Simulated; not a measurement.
# Calculations on BNH₃

**1. Relaxation**

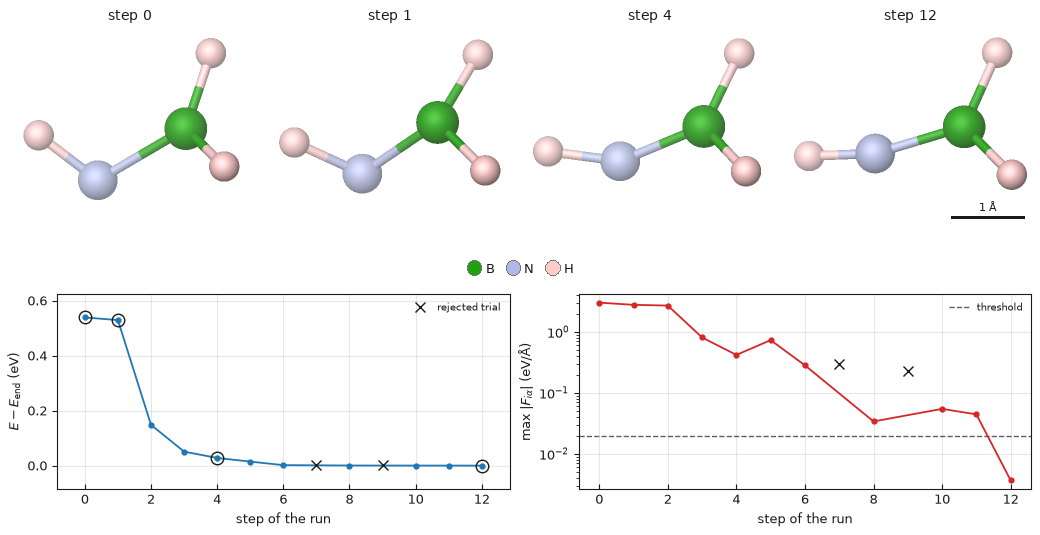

Frames of a relaxation of BNH3 (multiplicity 2), marked on the history of the run. A ball-and-stick model, seen at a tilt.

The run was meant to prepare an end point of a later path (hydrogen shift) calculation, from a guessed geometry; whether the relaxed structure still is that end point isn't judged here.

These are results of an electronic-structure code, UKS PBE0-D4/def2-TZVP, not measurements. Settings: collinear spin; force threshold 0.02 eV/Å; at most 50 steps.

What happens along the run?

The energy falls by 0.539 eV in 10 accepted moves (12 points after the start). Largest force component: 3 eV/Å at the start, 0.0037 eV/Å at the end. The line search rejected the trial steps at points 7, 9 of the run, counted from 0. The atom that moves furthest after the best rigid fit is the N atom (0.46 Å). By element the largest moves are N 0.46 Å, H 0.40 Å, B 0.09 Å. Near-neighbour distances that change, for instance: B–N 1.508 → 1.329 Å, B–H 1.147 → 1.210 Å, B–H 1.171 → 1.203 Å, H–N 1.029 → 0.999 Å. Bond angles that change, for instance: B–N–H 108.3° → 163.6°, N–B–H 115.6° → 121.4°, N–B–H 124.3° → 118.7°. From step 0 to 1: the B atom moves most (0.20 Å), energy −0.010 eV. From step 1 to 4: the N atom moves most (0.23 Å), energy −0.501 eV. From step 4 to 12: the N atom moves most (0.26 Å), energy −0.028 eV.

**2. Relaxation**

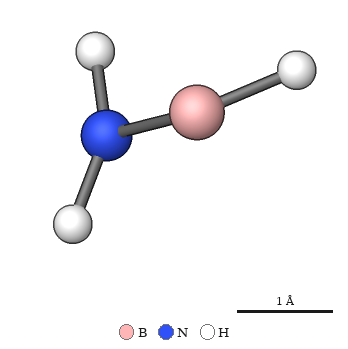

Starting structure of BNH$_{3}$ (multiplicity 2). The picture is a ball-and-stick view, seen at a tilt.

The run was meant to prepare an end point of a later path (hydrogen shift) calculation, from a guessed geometry; whether the relaxed structure still is that end point isn't judged here.

Computed with UKS PBE0-D4/def2-TZVP.

Input file:
```yaml
crystal:
  periodic: [false, false, false]
  atoms:
    - { symbol: B, position_ang: [-0.2411, -0.4189, -0.0968] }
    - { symbol: "N", position_ang: [0.8957, 0.5506, -0.299] }
    - { symbol: H, position_ang: [-0.4351, -0.9945, 0.8756] }
    - { symbol: H, position_ang: [1.17626, 0.2638, -1.2585] }
    - { symbol: H, position_ang: [0.853, 1.2589, 0.4464] }
magnetization:
  spin_polarized: true
  initial_magnetization: 1
basis:
  gaussian: { orbitals: def2-TZVP }
hamiltonian:
  xc: pbe0
  dispersion: d4
relax:
  f_tol: 0.02
  max_steps: 50
```

Command:
```bash
dft run input.yaml --threads 2 --pin off --max-ram 3072MiB --backend cpu --events-out ev --progress --plain --runs-dir out
```

Question: What does the optimiser find from here?

Answer: Over 6 geometry steps the energy falls by 1.513 eV. Largest force component: 4.4 eV/Å at the start, 0.011 eV/Å at the end. H4 moves most after the best rigid fit: 0.31 Å. Largest moves by element: H 0.31 Å, B 0.29 Å, N 0.19 Å. Near-neighbour distances that change, for instance: B1–N2 1.508 → 1.374 Å, B1–H3 1.147 → 1.195 Å, N2–H4 1.040 → 1.007 Å, N2–H5 1.029 → 1.011 Å. Bond angles that change, for instance: H4–N2–H5 150.4° → 113.2°, B1–N2–H4 98.6° → 123.1°, B1–N2–H5 108.3° → 123.7°. Among other motions, groups turn about B1–N2 by about 50°. The run took 7.2 s on 2 threads of AMD EPYC 7R13 Processor (Zen 3), on a shared host, peak memory 0.15 GiB.

The structure at the end:

```xyz
5

B    -0.0564   -0.6475   -0.0728
N     0.7545    0.4296   -0.3361
H    -0.6147   -0.8521    0.9641
H     1.2103    0.5714   -1.2226
H     0.9551    1.1584    0.3352
```

After the run, drawn alike:

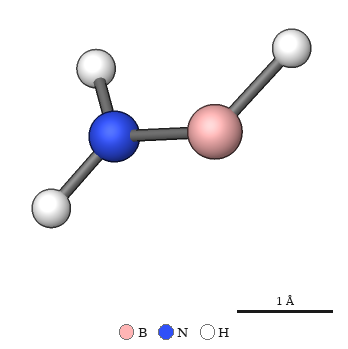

**3. Path**

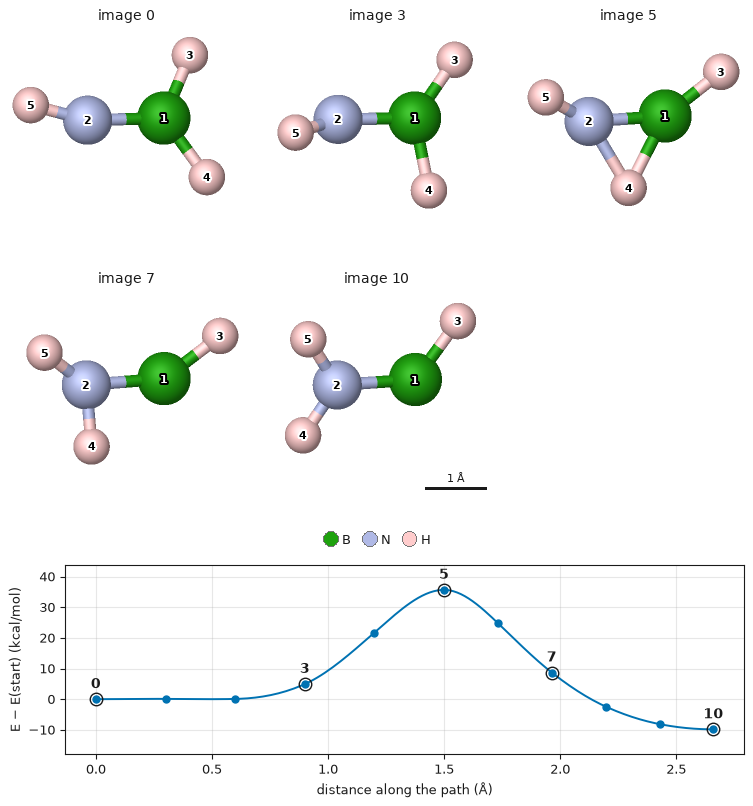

NEB run on BNH3 (multiplicity 2). Images are numbered from 0 (start) to 10 (end). The picture is a ball-and-stick view, seen at a tilt.

Computed with an electronic-structure code, UKS PBE0-D4/def2-TZVP. Settings: 9 movable images; climbing image; force threshold 0.03 eV/Å; iteration limit 60; starting path through a guess of the saddle point.

Read off the barrier and say what moves.

Answer. The highest point, image 5, lies 35.7 kcal/mol above the start and 45.5 kcal/mol above the end; the end is at −9.8 kcal/mol relative to the start. A hydrogen atom shifts from one atom to another. Breaking: B1–H4 (1.20 → 1.35 at the top → 2.10 Å). Forming: N2–H4 (2.21 → 1.28 at the top → 1.01 Å). The band converged in 16 iterations. The largest component of the band force went from 4 to 0.023 eV/Å. The climbing image converged on the top of the path. Its vibrational analysis gives one imaginary mode (1785i cm⁻¹), as a transition state must have.
